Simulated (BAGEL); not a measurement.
# SiH3Cl (SiClH3): levels of theory compared

Wanted: a comparison of 3 runs (HF/STO-3G, HF/3-21G, FCI/STO-3G) of SiH3Cl (SiClH3). 

The calculation is run with BAGEL 1.2.2.

1 further run of the same task is left out (it didn't finish).

### Step 1. The structure to begin with

The species is SiH3Cl (5 atoms), meant as a singlet with charge 0. As SMILES, `[H][Si]([H])([H])Cl`. One bond was lengthened or shortened from a relaxed shape.

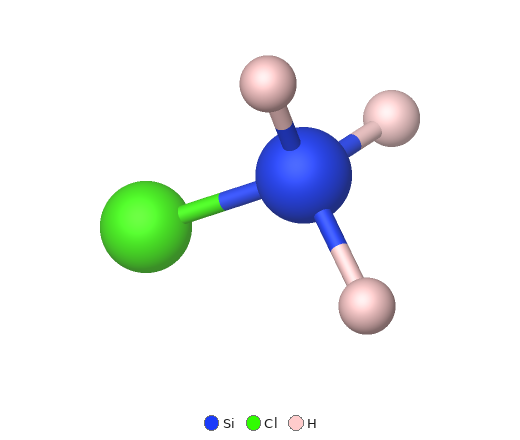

The structure, seen from a chosen angle (silicon blue, chlorine green, hydrogen pink).

### Step 2. A single-point energy at HF/STO-3G (density fitting with qzvpp-jkfit) (run 1)

File job.json:

```json
{ "bagel" : [

{
  "title" : "molecule",
  "basis" : "sto-3g",
  "df_basis" : "qzvpp-jkfit",
  "angstrom" : true,
  "geometry" : [
    { "atom" : "Si", "xyz" : [    0.104197,    0.181602,   -0.060358 ] },
    { "atom" : "Cl", "xyz" : [    0.114597,    0.158822,    1.949682 ] },
    { "atom" : "H", "xyz" : [    1.486237,    0.190872,   -0.525858 ] },
    { "atom" : "H", "xyz" : [   -0.596843,    1.383362,   -0.497428 ] },
    { "atom" : "H", "xyz" : [   -0.692550,   -1.196020,   -0.589840 ] }
  ]
},
{ "title" : "hf" },
{ "title" : "print", "file" : "orbitals.molden", "orbitals" : true }

]}
```

Run with:

```console
$ BAGEL_NUM_THREADS=1 BAGEL job.json > job.out
```

The program printed:

```text
* using 1 threads per process

  ===============================================================
  ===============================================================

  *** Geometry ***

  { "atom" : "Si", "xyz" : [      0.196904,      0.343178,     -0.114060 ] },
  { "atom" : "Cl", "xyz" : [      0.216557,      0.300130,      3.684365 ] },
  { "atom" : "H", "xyz" : [      2.808581,      0.360696,     -0.993728 ] },
  { "atom" : "H", "xyz" : [     -1.127870,      2.614175,     -0.940003 ] },
  { "atom" : "H", "xyz" : [     -1.308730,     -2.260150,     -1.114636 ] },

  Number of auxiliary basis functions:      310

  Since a DF basis is specified, we compute 2- and 3-index integrals:
    o Being stored without compression. Storage requirement is 0.001 GB

  Number of basis functions:       21
  Number of electrons      :       34

    * METHOD: MOLECULE                             0.05

  *** RHF ***

  === Nuclear Repulsion ===
    87.2297128886

      * DIIS with orbital gradients will be used.

  === RHF iteration (sto-3g) ===
      0       -741.91458585          0.01170026           0.00
      1       -741.94662195          0.00188134           0.00
      2       -741.94737816          0.00044285           0.00
      3       -741.94744275          0.00004230           0.00
      4       -741.94744344          0.00000568           0.00
      5       -741.94744346          0.00000047           0.00
      6       -741.94744346          0.00000005           0.00
      7       -741.94744346          0.00000001           0.00
    * SCF iteration converged.

    * Permanent dipole moment:
           (   -0.015826,    -0.045980,     1.067199) a.u.

    * METHOD: HF                                   0.06

    * METHOD: PRINT                                0.00

  ===============================================================
```

Wall time 0.24 s (1 thread of Arm Neoverse V2, shared host).

### Step 3. A single-point energy at HF/3-21G (density fitting with qzvpp-jkfit) (run 2)

File hf.json:

```json
{ "bagel" : [

{
  "title" : "molecule",
  "basis" : "3-21g",
  "df_basis" : "qzvpp-jkfit",
  "angstrom" : "true",
  "geometry" : [
    { "atom" : "Si", "xyz" : [       0.104197,       0.181602,      -0.060358 ] },
    { "atom" : "Cl", "xyz" : [       0.114597,       0.158822,       1.949682 ] },
    { "atom" : "H", "xyz" : [       1.486237,       0.190872,      -0.525858 ] },
    { "atom" : "H", "xyz" : [      -0.596843,       1.383362,      -0.497428 ] },
    { "atom" : "H", "xyz" : [      -0.692550,      -1.196020,      -0.589840 ] }
  ]
},

{
  "title" : "hf"
},

{
  "title" : "print",
  "file" : "orbitals.molden",
  "orbitals" : "true"
}

]}
```

Run with:

```console
$ BAGEL_NUM_THREADS=1 BAGEL hf.json > hf.out
```

The program printed:

```text
* using 1 threads per process

  ===============================================================
  ===============================================================

  *** Geometry ***

  { "atom" : "Si", "xyz" : [      0.196904,      0.343178,     -0.114060 ] },
  { "atom" : "Cl", "xyz" : [      0.216557,      0.300130,      3.684365 ] },
  { "atom" : "H", "xyz" : [      2.808581,      0.360696,     -0.993728 ] },
  { "atom" : "H", "xyz" : [     -1.127870,      2.614175,     -0.940003 ] },
  { "atom" : "H", "xyz" : [     -1.308730,     -2.260150,     -1.114636 ] },

  Number of auxiliary basis functions:      310

  Since a DF basis is specified, we compute 2- and 3-index integrals:
    o Being stored without compression. Storage requirement is 0.003 GB

  Number of basis functions:       32
  Number of electrons      :       34

    * METHOD: MOLECULE                             0.05

  *** RHF ***

  === Nuclear Repulsion ===
    87.2297128886

      * DIIS with orbital gradients will be used.

  === RHF iteration (3-21g) ===
      0       -746.40399052          0.01110416           0.01
      1       -746.43374583          0.00359434           0.01
      2       -746.43620317          0.00074089           0.01
      3       -746.43634491          0.00008225           0.01
      4       -746.43634743          0.00002187           0.01
      5       -746.43634762          0.00000500           0.01
      6       -746.43634763          0.00000091           0.01
      7       -746.43634763          0.00000011           0.01
      8       -746.43634763          0.00000002           0.01
      9       -746.43634763          0.00000001           0.01
    * SCF iteration converged.

    * Permanent dipole moment:
           (   -0.060069,    -0.121895,     0.997506) a.u.

    * METHOD: HF                                   0.11

    * METHOD: PRINT                                0.00

  ===============================================================
```

Run time: 0.28 s. Hardware: 1 thread of Arm Neoverse V2, shared host.

### Step 4. The energy at FCI/STO-3G (density fitting with qzvpp-jkfit) (run 3)

File input.json:

```json
{ "bagel": [

{
  "title": "molecule",
  "basis": "sto-3g",
  "df_basis": "qzvpp-jkfit",
  "angstrom": true,
  "geometry": [
    { "atom": "Si", "xyz": [       0.104197,       0.181602,      -0.060358 ] },
    { "atom": "Cl", "xyz": [       0.114597,       0.158822,       1.949682 ] },
    { "atom": "H", "xyz": [       1.486237,       0.190872,      -0.525858 ] },
    { "atom": "H", "xyz": [      -0.596843,       1.383362,      -0.497428 ] },
    { "atom": "H", "xyz": [      -0.692550,      -1.196020,      -0.589840 ] }
  ]
},

{
  "title": "hf"
},

{
  "title": "fci",
  "nstate": 1,
  "ncore": 10
}

]}
```

Run with:

```console
$ BAGEL_NUM_THREADS=1 BAGEL input.json > input.out
```

The program printed:

```text
* using 1 threads per process

  ===============================================================
  ===============================================================

  *** Geometry ***

  { "atom" : "Si", "xyz" : [      0.196904,      0.343178,     -0.114060 ] },
  { "atom" : "Cl", "xyz" : [      0.216557,      0.300130,      3.684365 ] },
  { "atom" : "H", "xyz" : [      2.808581,      0.360696,     -0.993728 ] },
  { "atom" : "H", "xyz" : [     -1.127870,      2.614175,     -0.940003 ] },
  { "atom" : "H", "xyz" : [     -1.308730,     -2.260150,     -1.114636 ] },

  Number of auxiliary basis functions:      310

  Since a DF basis is specified, we compute 2- and 3-index integrals:
    o Being stored without compression. Storage requirement is 0.001 GB

  Number of basis functions:       21
  Number of electrons      :       34

    * METHOD: MOLECULE                             0.05

  *** RHF ***

  === Nuclear Repulsion ===
    87.2297128886

      * DIIS with orbital gradients will be used.

  === RHF iteration (sto-3g) ===
      0       -741.91458585          0.01170026           0.00
      1       -741.94662195          0.00188134           0.00
      2       -741.94737816          0.00044285           0.00
[... 4 lines of this table left out ...]
      7       -741.94744346          0.00000001           0.00
    * SCF iteration converged.

    * Permanent dipole moment:
           (   -0.015826,    -0.045980,     1.067199) a.u.

    * METHOD: HF                                   0.06

  ---------------------------
        FCI calculation
  ---------------------------

  Performs exactly the same way as Knowles & Handy 1984 CPL

  o alpha-beta strings
      length:           660
  o size of the space
      determinant space:  108900
      spin-adapted space: 32670

  o single displacement lists (alpha)
      length:         11550
  o single displacement lists (beta)
      length:         11550

     guess   0:   closed 1111111....          open ...........

  === FCI iteration ===

      0  0      -741.94744346     9.16e-04      0.10
      1  0      -742.01378053     3.14e-04      0.10
      2  0      -742.01859188     1.20e-04      0.10
[... 13 lines of this table left out ...]
     16  0 *    -742.01925932     4.48e-11      0.09

     * ci vector, state   0, <S^2> = 0.0000
       2222222....     0.9705933888
       22.2222...2    -0.0513341514

    * METHOD: FCI                                  1.66

  ===============================================================
```

Wall time 1.9 s (1 thread of Arm Neoverse V2, shared host); peak memory 0.18 GiB.

### Step 5. The series

```csv
run,level,number of roots,frozen core orbitals,energy (Eh),dipole moment (D),HOMO energy (eV),LUMO energy (eV),wall time
1,HF/STO-3G (density fitting with qzvpp-jkfit),–,–,-741.947443,2.72,-9.97,9.85,0.24 s
2,HF/3-21G (density fitting with qzvpp-jkfit),–,–,-746.436348,2.56,-12.06,3.12,0.28 s
3,FCI/STO-3G (density fitting with qzvpp-jkfit),1,10,-742.019259,–,–,–,1.9 s
```

### Step 6. Results

| quantity | value |
| --- | --- |
| run 3: total energy | -742.01926 Eh |

What this shows: Against full CI in this basis: HF +71.8 mEh. In runs 1, 3 the basis is minimal, so the values are rough. All runs together took 2.4 s, the longest 1.9 s.
